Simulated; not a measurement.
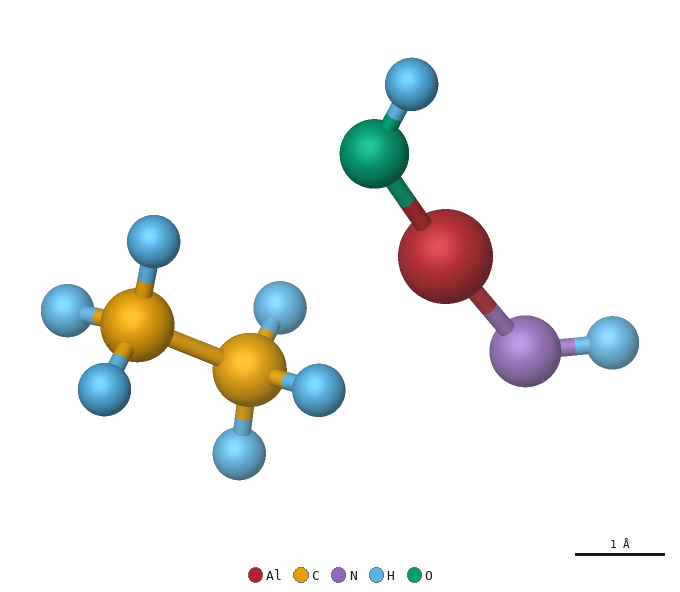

A ball-and-stick model of a molecule.

Computed geometry: PBE0-D4/def2-TZVP optimisation.

Q: Give the formula.

A: C₂H₈AlNO, 13 atoms: 2 carbon, 8 hydrogen, 1 aluminium, 1 nitrogen and 1 oxygen. Judged by distances it falls into 2 fragments: AlH2NO, C2H6.

Q: How many bonds of each kind are drawn?

A: 6 C–H, 1 C–C, 1 N–H, 1 Al–N, 1 Al–O, 1 O–H. Sticks follow a distance rule.

The PBE0-D4/def2-TZVP run behind this (13 atoms in its input) took 2.2 min of wall time on 8 threads of virtual AMD Turin. The host was shared, and the program was a development build.
